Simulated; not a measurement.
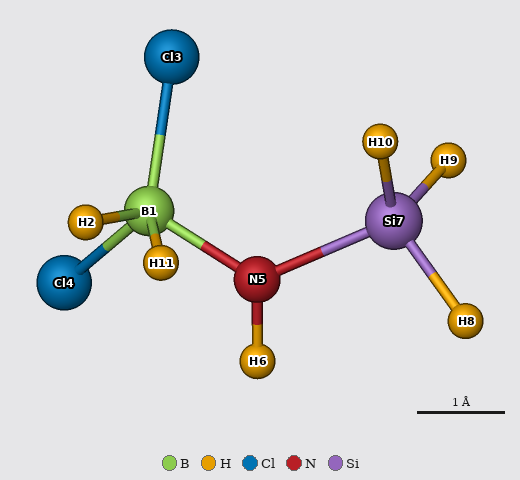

Fig. 1: The structure as given in the input (ball-and-stick view, seen at a tilt; atoms are numbered from 1 in the order of the input). Bond lengths as drawn: B–Cl 1.81 to 1.82 Å, B–H 1.38 to 1.41 Å, B–N 1.55 Å, H–N 1.02 Å, H–Si 1.48 to 1.49 Å and N–Si 1.78 Å.

## Molecular dynamics, with input and output: BSiNH6Cl2 (part 1 of 3)

The run: molecular dynamics of BSiNH6Cl2. Method and program: RKS B3LYP-D4/6-31G*.

It belongs to a series of runs on one base structure; here: dynamics from the highest image of the converged band. Figures and captions count atoms from 1; the log counts them from 0 in places.

Input:
```yaml
crystal:
  periodic: [false, false, false]
  atoms:
    - { symbol: B, position_ang: [-0.051574, -0.317315, 0.194395] }
    - { symbol: H, position_ang: [-0.985092, 0.281917, 1.01032] }
    - { symbol: Cl, position_ang: [1.437151, 0.70232, 0.396665] }
    - { symbol: Cl, position_ang: [-0.835621, -0.369921, -1.44009] }
    - { symbol: "N", position_ang: [0.01372, -1.695964, 0.90522] }
    - { symbol: H, position_ang: [-0.539661, -2.403494, 0.427199] }
    - { symbol: Si, position_ang: [1.348196, -2.30104, 1.909254] }
    - { symbol: H, position_ang: [0.906543, -3.639415, 2.377909] }
    - { symbol: H, position_ang: [2.619119, -2.433667, 1.159078] }
    - { symbol: H, position_ang: [1.527072, -1.39044, 3.062684] }
    - { symbol: H, position_ang: [-0.814351, -0.64798, 1.334364] }
basis:
  gaussian: { orbitals: "6-31G*" }
hamiltonian:
  xc: b3lyp
  dispersion: d4
md:
  timestep: 0.5
  n_steps: 200
  ensemble: nve
  temperature: 300.0
  initial_velocities: maxwell_boltzmann
  seed: 11729
```

Launched with:
```bash
dft run input.yaml --threads 2 --pin off --max-ram 3072MiB --backend cpu --events-out ev --progress --plain --runs-dir out
```

What the program printed:
```
Engine: dft, x86_64-unknown-linux-gnu
Functional definition: B3LYP
  parameter a0 = 0.2
  parameter ax = 0.72
  parameter ac = 0.81
  exchange = (1 - a0 - ax)*slater_x + ax*b88_x + a0*exact_x
  correlation = (1 - ac)*vwn_rpa_c + ac*lyp_c
1088 factors; integrals over basis functions are off by at most 6.4e-4 eV
mean field evaluation 1: about -35183.4821 eV, gradient 4.9e1 eV
mean field evaluation 2: about -35175.0015 eV, gradient 7.7e1 eV
mean field evaluation 4: about -35188.2194 eV, gradient 2.6e0 eV
mean field evaluation 8: about -35188.2567 eV, gradient 3.2e-2 eV
mean field -35188.25666578 eV, -1293.1445810105 hartree, gradient 3.1e-5 eV, S^2 0.000000; 0 other end points of the search recorded, 0 dependent functions left out
the calculation of the forces begins
reference -35188.25692811 eV, -1293.1445906509 hartree; 33, 33 occupied and 66, 66 virtual orbitals, 1088 factors
md step     0: t =     0.00 fs  T =   300.0 K  F+E_penalty+E_count = -35188.75537821 eV  E_kin = 0.349002 eV  conserved = -35188.40637621 eV  (25 SCF iters)
these checks for a lower state are left out or cut short: starts, cluster_reference, orbital_swaps, neighbouring_geometries, increment
1088 factors; integrals over basis functions are off by at most 6.4e-4 eV
mean field evaluation 16: about -35188.2230 eV, gradient 1.3e0 eV
mean field -35188.25051873 eV, -1293.1443551104 hartree, gradient 5.9e-6 eV, S^2 0.000000; 0 other end points of the search recorded, 0 dependent functions left out
the calculation of the forces begins
reference -35188.25078129 eV, -1293.1443647594 hartree; 33, 33 occupied and 66, 66 virtual orbitals, 1088 factors
md step     1: t =     0.50 fs  T =   294.9 K  F+E_penalty+E_count = -35188.74928979 eV  E_kin = 0.343067 eV  conserved = -35188.40622293 eV  (29 SCF iters, 3 dispersion substeps)
[... from here on the SCF iterations and repeated set-up lines of each step are left out, up to the last step ...]
md step     2: t =     1.00 fs  T =   281.9 K  F+E_penalty+E_count = -35188.73370936 eV  E_kin = 0.327985 eV  conserved = -35188.40572472 eV  (29 SCF iters, 3 dispersion substeps)
md step     3: t =     1.50 fs  T =   267.7 K  F+E_penalty+E_count = -35188.71650753 eV  E_kin = 0.311446 eV  conserved = -35188.40506174 eV  (29 SCF iters, 3 dispersion substeps)
md step     4: t =     2.00 fs  T =   260.8 K  F+E_penalty+E_count = -35188.70792444 eV  E_kin = 0.303370 eV  conserved = -35188.40455452 eV  (28 SCF iters, 3 dispersion substeps)
md step     5: t =     2.50 fs  T =   267.6 K  F+E_penalty+E_count = -35188.71577675 eV  E_kin = 0.311340 eV  conserved = -35188.40443657 eV  (28 SCF iters, 3 dispersion substeps)
md step     6: t =     3.00 fs  T =   290.0 K  F+E_penalty+E_count = -35188.74204556 eV  E_kin = 0.337389 eV  conserved = -35188.40465654 eV  (28 SCF iters, 3 dispersion substeps)
md step     7: t =     3.50 fs  T =   325.5 K  F+E_penalty+E_count = -35188.78362738 eV  E_kin = 0.378691 eV  conserved = -35188.40493596 eV  (28 SCF iters, 3 dispersion substeps)
md step     8: t =     4.00 fs  T =   370.8 K  F+E_penalty+E_count = -35188.83642969 eV  E_kin = 0.431406 eV  conserved = -35188.40502389 eV  (28 SCF iters, 3 dispersion substeps)
md step     9: t =     4.50 fs  T =   424.9 K  F+E_penalty+E_count = -35188.89923044 eV  E_kin = 0.494350 eV  conserved = -35188.40488068 eV  (28 SCF iters, 3 dispersion substeps)
md step    10: t =     5.00 fs  T =   489.8 K  F+E_penalty+E_count = -35188.97452625 eV  E_kin = 0.569833 eV  conserved = -35188.40469289 eV  (29 SCF iters, 3 dispersion substeps)
md step    11: t =     5.50 fs  T =   568.4 K  F+E_penalty+E_count = -35189.06602918 eV  E_kin = 0.661232 eV  conserved = -35188.40479710 eV  (28 SCF iters, 3 dispersion substeps)
md step    12: t =     6.00 fs  T =   660.5 K  F+E_penalty+E_count = -35189.17394346 eV  E_kin = 0.768364 eV  conserved = -35188.40557933 eV  (28 SCF iters, 3 dispersion substeps)
md step    13: t =     6.50 fs  T =   758.5 K  F+E_penalty+E_count = -35189.28967457 eV  E_kin = 0.882396 eV  conserved = -35188.40727843 eV  (28 SCF iters, 3 dispersion substeps)
md step    14: t =     7.00 fs  T =   845.4 K  F+E_penalty+E_count = -35189.39300383 eV  E_kin = 0.983486 eV  conserved = -35188.40951759 eV  (28 SCF iters, 3 dispersion substeps)
md step    15: t =     7.50 fs  T =   900.4 K  F+E_penalty+E_count = -35189.45817183 eV  E_kin = 1.047462 eV  conserved = -35188.41070971 eV  (28 SCF iters, 3 dispersion substeps)
md step    16: t =     8.00 fs  T =   918.4 K  F+E_penalty+E_count = -35189.47698230 eV  E_kin = 1.068365 eV  conserved = -35188.40861707 eV  (28 SCF iters, 3 dispersion substeps)
md step    17: t =     8.50 fs  T =   931.3 K  F+E_penalty+E_count = -35189.48722153 eV  E_kin = 1.083397 eV  conserved = -35188.40382432 eV  (26 SCF iters, 3 dispersion substeps)
md step    18: t =     9.00 fs  T =   993.7 K  F+E_penalty+E_count = -35189.55790363 eV  E_kin = 1.155953 eV  conserved = -35188.40195073 eV  (28 SCF iters, 3 dispersion substeps)
md step    19: t =     9.50 fs  T =  1123.2 K  F+E_penalty+E_count = -35189.71321177 eV  E_kin = 1.306635 eV  conserved = -35188.40657724 eV  (27 SCF iters, 3 dispersion substeps)
md step    20: t =    10.00 fs  T =  1269.0 K  F+E_penalty+E_count = -35189.88912897 eV  E_kin = 1.476307 eV  conserved = -35188.41282241 eV  (27 SCF iters, 3 dispersion substeps)
md step    21: t =    10.50 fs  T =  1360.2 K  F+E_penalty+E_count = -35189.99734741 eV  E_kin = 1.582391 eV  conserved = -35188.41495648 eV  (27 SCF iters, 5 dispersion substeps)
md step    22: t =    11.00 fs  T =  1367.0 K  F+E_penalty+E_count = -35190.00337847 eV  E_kin = 1.590335 eV  conserved = -35188.41304351 eV  (27 SCF iters, 5 dispersion substeps)
md step    23: t =    11.50 fs  T =  1307.0 K  F+E_penalty+E_count = -35189.93044473 eV  E_kin = 1.520445 eV  conserved = -35188.40999966 eV  (27 SCF iters, 5 dispersion substeps)
md step    24: t =    12.00 fs  T =  1214.4 K  F+E_penalty+E_count = -35189.82059541 eV  E_kin = 1.412796 eV  conserved = -35188.40779967 eV  (27 SCF iters, 5 dispersion substeps)
md step    25: t =    12.50 fs  T =  1116.4 K  F+E_penalty+E_count = -35189.70551180 eV  E_kin = 1.298746 eV  conserved = -35188.40676619 eV  (27 SCF iters, 5 dispersion substeps)
md step    26: t =    13.00 fs  T =  1026.4 K  F+E_penalty+E_count = -35189.60040772 eV  E_kin = 1.194033 eV  conserved = -35188.40637444 eV  (28 SCF iters, 5 dispersion substeps)
md step    27: t =    13.50 fs  T =   949.7 K  F+E_penalty+E_count = -35189.51092419 eV  E_kin = 1.104841 eV  conserved = -35188.40608291 eV  (28 SCF iters, 5 dispersion substeps)
md step    28: t =    14.00 fs  T =   890.0 K  F+E_penalty+E_count = -35189.44100157 eV  E_kin = 1.035334 eV  conserved = -35188.40566777 eV  (28 SCF iters, 5 dispersion substeps)
md step    29: t =    14.50 fs  T =   852.1 K  F+E_penalty+E_count = -35189.39643535 eV  E_kin = 0.991268 eV  conserved = -35188.40516701 eV  (28 SCF iters, 5 dispersion substeps)
md step    30: t =    15.00 fs  T =   842.2 K  F+E_penalty+E_count = -35189.38453078 eV  E_kin = 0.979797 eV  conserved = -35188.40473364 eV  (28 SCF iters, 5 dispersion substeps)
md step    31: t =    15.50 fs  T =   865.8 K  F+E_penalty+E_count = -35189.41180634 eV  E_kin = 1.007253 eV  conserved = -35188.40455304 eV  (28 SCF iters, 5 dispersion substeps)
md step    32: t =    16.00 fs  T =   925.1 K  F+E_penalty+E_count = -35189.48098093 eV  E_kin = 1.076151 eV  conserved = -35188.40483025 eV  (28 SCF iters, 5 dispersion substeps)
md step    33: t =    16.50 fs  T =  1015.9 K  F+E_penalty+E_count = -35189.58766874 eV  E_kin = 1.181862 eV  conserved = -35188.40580690 eV  (28 SCF iters, 5 dispersion substeps)
md step    34: t =    17.00 fs  T =  1125.3 K  F+E_penalty+E_count = -35189.71683342 eV  E_kin = 1.309086 eV  conserved = -35188.40774773 eV  (28 SCF iters, 5 dispersion substeps)
md step    35: t =    17.50 fs  T =  1228.1 K  F+E_penalty+E_count = -35189.83944974 eV  E_kin = 1.428670 eV  conserved = -35188.41077962 eV  (28 SCF iters, 5 dispersion substeps)
md step    36: t =    18.00 fs  T =  1287.4 K  F+E_penalty+E_count = -35189.91211043 eV  E_kin = 1.497724 eV  conserved = -35188.41438616 eV  (26 SCF iters, 5 dispersion substeps)
md step    37: t =    18.50 fs  T =  1264.3 K  F+E_penalty+E_count = -35189.88731211 eV  E_kin = 1.470778 eV  conserved = -35188.41653401 eV  (28 SCF iters, 5 dispersion substeps)
md step    38: t =    19.00 fs  T =  1145.1 K  F+E_penalty+E_count = -35189.74577422 eV  E_kin = 1.332112 eV  conserved = -35188.41366227 eV  (28 SCF iters, 5 dispersion substeps)
md step    39: t =    19.50 fs  T =   980.2 K  F+E_penalty+E_count = -35189.54509933 eV  E_kin = 1.140305 eV  conserved = -35188.40479405 eV  (28 SCF iters, 5 dispersion substeps)
md step    40: t =    20.00 fs  T =   881.1 K  F+E_penalty+E_count = -35189.42256345 eV  E_kin = 1.025044 eV  conserved = -35188.39751916 eV  (28 SCF iters, 5 dispersion substeps)
md step    41: t =    20.50 fs  T =   930.4 K  F+E_penalty+E_count = -35189.48309009 eV  E_kin = 1.082414 eV  conserved = -35188.40067653 eV  (28 SCF iters, 5 dispersion substeps)
md step    42: t =    21.00 fs  T =  1093.2 K  F+E_penalty+E_count = -35189.68159382 eV  E_kin = 1.271726 eV  conserved = -35188.40986751 eV  (28 SCF iters, 5 dispersion substeps)
md step    43: t =    21.50 fs  T =  1258.7 K  F+E_penalty+E_count = -35189.87977522 eV  E_kin = 1.464329 eV  conserved = -35188.41544585 eV  (28 SCF iters, 5 dispersion substeps)
md step    44: t =    22.00 fs  T =  1345.8 K  F+E_penalty+E_count = -35189.98111156 eV  E_kin = 1.565631 eV  conserved = -35188.41548022 eV  (28 SCF iters, 5 dispersion substeps)
md step    45: t =    22.50 fs  T =  1338.6 K  F+E_penalty+E_count = -35189.97020572 eV  E_kin = 1.557302 eV  conserved = -35188.41290325 eV  (28 SCF iters, 5 dispersion substeps)
md step    46: t =    23.00 fs  T =  1260.9 K  F+E_penalty+E_count = -35189.87689718 eV  E_kin = 1.466852 eV  conserved = -35188.41004510 eV  (28 SCF iters, 5 dispersion substeps)
md step    47: t =    23.50 fs  T =  1146.0 K  F+E_penalty+E_count = -35189.74085332 eV  E_kin = 1.333133 eV  conserved = -35188.40772041 eV  (28 SCF iters, 5 dispersion substeps)
md step    48: t =    24.00 fs  T =  1023.5 K  F+E_penalty+E_count = -35189.59667049 eV  E_kin = 1.190653 eV  conserved = -35188.40601731 eV  (28 SCF iters, 5 dispersion substeps)
md step    49: t =    24.50 fs  T =   916.2 K  F+E_penalty+E_count = -35189.47070991 eV  E_kin = 1.065865 eV  conserved = -35188.40484462 eV  (28 SCF iters, 5 dispersion substeps)
md step    50: t =    25.00 fs  T =   840.2 K  F+E_penalty+E_count = -35189.38155531 eV  E_kin = 0.977442 eV  conserved = -35188.40411380 eV  (28 SCF iters, 5 dispersion substeps)
md step    51: t =    25.50 fs  T =   805.6 K  F+E_penalty+E_count = -35189.34092334 eV  E_kin = 0.937137 eV  conserved = -35188.40378657 eV  (28 SCF iters, 5 dispersion substeps)
md step    52: t =    26.00 fs  T =   816.7 K  F+E_penalty+E_count = -35189.35403627 eV  E_kin = 0.950135 eV  conserved = -35188.40390157 eV  (28 SCF iters, 5 dispersion substeps)
md step    53: t =    26.50 fs  T =   871.9 K  F+E_penalty+E_count = -35189.41894617 eV  E_kin = 1.014355 eV  conserved = -35188.40459134 eV  (28 SCF iters, 5 dispersion substeps)
md step    54: t =    27.00 fs  T =   961.4 K  F+E_penalty+E_count = -35189.52456572 eV  E_kin = 1.118490 eV  conserved = -35188.40607607 eV  (28 SCF iters, 5 dispersion substeps)
md step    55: t =    27.50 fs  T =  1065.1 K  F+E_penalty+E_count = -35189.64769085 eV  E_kin = 1.239119 eV  conserved = -35188.40857173 eV  (26 SCF iters, 5 dispersion substeps)
md step    56: t =    28.00 fs  T =  1150.7 K  F+E_penalty+E_count = -35189.75067642 eV  E_kin = 1.338695 eV  conserved = -35188.41198095 eV  (28 SCF iters, 5 dispersion substeps)
md step    57: t =    28.50 fs  T =  1177.2 K  F+E_penalty+E_count = -35189.78468218 eV  E_kin = 1.369459 eV  conserved = -35188.41522341 eV  (29 SCF iters, 5 dispersion substeps)
md step    58: t =    29.00 fs  T =  1110.8 K  F+E_penalty+E_count = -35189.70786152 eV  E_kin = 1.292203 eV  conserved = -35188.41565853 eV  (28 SCF iters, 5 dispersion substeps)
md step    59: t =    29.50 fs  T =   957.1 K  F+E_penalty+E_count = -35189.52399964 eV  E_kin = 1.113382 eV  conserved = -35188.41061723 eV  (28 SCF iters, 5 dispersion substeps)
md step    60: t =    30.00 fs  T =   784.2 K  F+E_penalty+E_count = -35189.31485944 eV  E_kin = 0.912342 eV  conserved = -35188.40251769 eV  (28 SCF iters, 5 dispersion substeps)
md step    61: t =    30.50 fs  T =   687.0 K  F+E_penalty+E_count = -35189.19879928 eV  E_kin = 0.799160 eV  conserved = -35188.39963962 eV  (28 SCF iters, 5 dispersion substeps)
md step    62: t =    31.00 fs  T =   699.1 K  F+E_penalty+E_count = -35189.21803331 eV  E_kin = 0.813278 eV  conserved = -35188.40475571 eV  (28 SCF iters, 5 dispersion substeps)
md step    63: t =    31.50 fs  T =   765.1 K  F+E_penalty+E_count = -35189.30119225 eV  E_kin = 0.890120 eV  conserved = -35188.41107237 eV  (28 SCF iters, 5 dispersion substeps)
md step    64: t =    32.00 fs  T =   806.4 K  F+E_penalty+E_count = -35189.35163802 eV  E_kin = 0.938151 eV  conserved = -35188.41348672 eV  (29 SCF iters, 5 dispersion substeps)
md step    65: t =    32.50 fs  T =   782.8 K  F+E_penalty+E_count = -35189.32327038 eV  E_kin = 0.910677 eV  conserved = -35188.41259331 eV  (29 SCF iters, 3 dispersion substeps)
md step    66: t =    33.00 fs  T =   696.2 K  F+E_penalty+E_count = -35189.22028715 eV  E_kin = 0.809893 eV  conserved = -35188.41039399 eV  (28 SCF iters, 3 dispersion substeps)
md step    67: t =    33.50 fs  T =   569.5 K  F+E_penalty+E_count = -35189.07051032 eV  E_kin = 0.662483 eV  conserved = -35188.40802766 eV  (29 SCF iters, 3 dispersion substeps)
md step    68: t =    34.00 fs  T =   431.1 K  F+E_penalty+E_count = -35188.90741946 eV  E_kin = 0.501468 eV  conserved = -35188.40595127 eV  (29 SCF iters, 3 dispersion substeps)
md step    69: t =    34.50 fs  T =   307.4 K  F+E_penalty+E_count = -35188.76193653 eV  E_kin = 0.357590 eV  conserved = -35188.40434626 eV  (29 SCF iters, 3 dispersion substeps)
md step    70: t =    35.00 fs  T =   219.6 K  F+E_penalty+E_count = -35188.65870683 eV  E_kin = 0.255422 eV  conserved = -35188.40328455 eV  (30 SCF iters, 3 dispersion substeps)
md step    71: t =    35.50 fs  T =   181.8 K  F+E_penalty+E_count = -35188.61433645 eV  E_kin = 0.211540 eV  conserved = -35188.40279635 eV  (31 SCF iters, 3 dispersion substeps)
md step    72: t =    36.00 fs  T =   200.8 K  F+E_penalty+E_count = -35188.63649904 eV  E_kin = 0.233576 eV  conserved = -35188.40292287 eV  (25 SCF iters, 3 dispersion substeps)
md step    73: t =    36.50 fs  T =   274.5 K  F+E_penalty+E_count = -35188.72309038 eV  E_kin = 0.319331 eV  conserved = -35188.40375961 eV  (30 SCF iters, 3 dispersion substeps)
md step    74: t =    37.00 fs  T =   391.4 K  F+E_penalty+E_count = -35188.86082455 eV  E_kin = 0.455359 eV  conserved = -35188.40546587 eV  (27 SCF iters, 3 dispersion substeps)
md step    75: t =    37.50 fs  T =   528.7 K  F+E_penalty+E_count = -35189.02329031 eV  E_kin = 0.615113 eV  conserved = -35188.40817714 eV  (30 SCF iters, 3 dispersion substeps)
md step    76: t =    38.00 fs  T =   651.9 K  F+E_penalty+E_count = -35189.17010475 eV  E_kin = 0.758436 eV  conserved = -35188.41166857 eV  (30 SCF iters, 3 dispersion substeps)
md step    77: t =    38.50 fs  T =   720.1 K  F+E_penalty+E_count = -35189.25243834 eV  E_kin = 0.837777 eV  conserved = -35188.41466161 eV  (29 SCF iters, 3 dispersion substeps)
md step    78: t =    39.00 fs  T =   705.0 K  F+E_penalty+E_count = -35189.23445788 eV  E_kin = 0.820116 eV  conserved = -35188.41434214 eV  (29 SCF iters, 3 dispersion substeps)
md step    79: t =    39.50 fs  T =   623.6 K  F+E_penalty+E_count = -35189.13387426 eV  E_kin = 0.725454 eV  conserved = -35188.40842059 eV  (28 SCF iters, 3 dispersion substeps)
md step    80: t =    40.00 fs  T =   555.7 K  F+E_penalty+E_count = -35189.04702387 eV  E_kin = 0.646430 eV  conserved = -35188.40059374 eV  (28 SCF iters, 3 dispersion substeps)
md step    81: t =    40.50 fs  T =   592.3 K  F+E_penalty+E_count = -35189.08870651 eV  E_kin = 0.689084 eV  conserved = -35188.39962276 eV  (29 SCF iters, 3 dispersion substeps)
md step    82: t =    41.00 fs  T =   745.5 K  F+E_penalty+E_count = -35189.27373036 eV  E_kin = 0.867232 eV  conserved = -35188.40649806 eV  (28 SCF iters, 3 dispersion substeps)
md step    83: t =    41.50 fs  T =   937.4 K  F+E_penalty+E_count = -35189.50369188 eV  E_kin = 1.090515 eV  conserved = -35188.41317732 eV  (28 SCF iters, 3 dispersion substeps)
md step    84: t =    42.00 fs  T =  1082.1 K  F+E_penalty+E_count = -35189.67399940 eV  E_kin = 1.258796 eV  conserved = -35188.41520307 eV  (28 SCF iters, 3 dispersion substeps)
md step    85: t =    42.50 fs  T =  1142.4 K  F+E_penalty+E_count = -35189.74286389 eV  E_kin = 1.328951 eV  conserved = -35188.41391320 eV  (28 SCF iters, 3 dispersion substeps)
md step    86: t =    43.00 fs  T =  1124.9 K  F+E_penalty+E_count = -35189.72010375 eV  E_kin = 1.308609 eV  conserved = -35188.41149492 eV  (28 SCF iters, 3 dispersion substeps)
```

Timing: the B3LYP-D4/6-31G* dynamics run behind this (11 atoms in its input) took 6.2 min of wall time on 2 threads of Intel Xeon 6975P-C (Granite Rapids), with a peak memory of 0.25 GiB. The host was shared, and the program was a development build.
